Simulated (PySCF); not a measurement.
# C2H7O2Si: EPR calculation

System: C2H7O2Si, multiplicity 2, SMILES CO[SiH]OC.
Method: UKS B3LYP, pcH-1 on C H O Si, non-relativistic, mean-field spin-orbit, GIAO (PySCF 2.14.0).

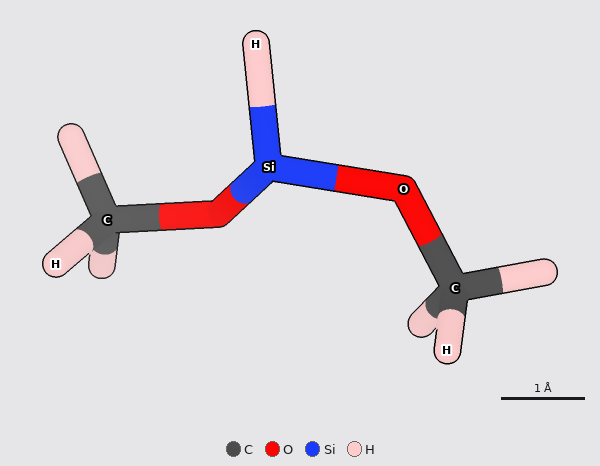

The input geometry (stick view, seen at a tilt).

### Input
```
{"job": {"kind": "epr", "basis": "pcH-1"}, "charge": 0, "multiplicity": 2}
C      2.261528     0.118999    -0.568637
O      1.642254     0.182525     0.688157
Si     0.091620    -0.285880     1.033042
O     -0.883537     0.429671    -0.114168
C     -2.260231     0.259295    -0.285599
H      3.197041     0.696839    -0.526952
H      1.623046     0.543587    -1.361730
H      2.514767    -0.920351    -0.845032
H     -0.184402     0.255821     2.409618
H     -2.544344    -0.805624    -0.368604
H     -2.837181     0.702045     0.546849
H     -2.567163     0.764204    -1.214228
```

The first line tells a small driver script what to run in PySCF; the rest is the geometry in Å.

Machine: 1 CPU thread, shared host.

Run as:
```bash
OMP_NUM_THREADS=1 python <driver script> task.json out
```

### What the program printed
```
UKS, coarse grid
  cycle   1  E = -520.23133709  |g| = 6.98e-01
  cycle   2  E = -519.77280018  |g| = 1.29e+00
  cycle   3  E = -520.39746807  |g| = 6.86e-02
  cycle   4  E = -520.39932967  |g| = 2.36e-02
  cycle   5  E = -520.39946723  |g| = 1.59e-02
  cycle   6  E = -520.39955952  |g| = 3.11e-03
  cycle   7  E = -520.39956303  |g| = 1.04e-03
  cycle   8  E = -520.39956320  |g| = 2.19e-04
UKS, final grid
  cycle   1  E = -520.39955052  |g| = 2.98e-04
  cycle   2  E = -520.39955047  |g| = 4.95e-04
  cycle   3  E = -520.39955055  |g| = 3.91e-05
  cycle   4  E = -520.39955055  |g| = 9.52e-06
E = -520.39955055 Eh   <S^2> = 0.7517 (exact 0.7500)
g shifts (ppm)      1          2          3
  rmc          -176       -176       -176
  gc             85         11         70
  oz_so        -796         -0        207
  total        -887       -164        102
hyperfine (MHz)  atom isotope    a_iso     a_fc   dipolar eigenvalues
    0   13C      -0.83      -0.83     -0.90     -0.51      1.41
    1   17O     -16.01     -15.94    -36.37     17.72     18.65
    2  29Si    -671.24    -672.10   -128.25     62.55     65.70
    3   17O     -27.02     -26.95    -36.00     17.15     18.85
    4   13C      -0.79      -0.79     -0.89     -0.54      1.43
    5    1H       2.88       2.88     -1.73     -1.39      3.12
    6    1H       1.09       1.08     -2.20     -1.52      3.71
    7    1H       6.35       6.35     -2.65     -1.86      4.51
    8    1H     222.26     222.26     -5.66     -1.12      6.78
    9    1H       3.40       3.40     -3.06     -2.30      5.36
   10    1H       2.78       2.78     -1.93     -1.66      3.59
   11    1H       0.39       0.40     -1.82     -1.46      3.29
```

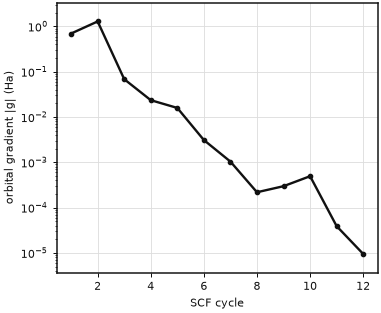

Convergence of the self-consistent field: orbital gradient |g| against the SCF cycle. All cycles printed in the log are drawn one after another.

### Key numbers

| quantity | value |
| --- | --- |
| outcome | converged |
| total energy | −520.399551 hartree |
| ⟨S²⟩ | 0.752 |
| isotropic g | 2.0020 |
| wall time | 20 s |
| peak memory | 0.89 GiB |

Hardware used: one thread of AMD EPYC 7R43. The machine was shared with other jobs.
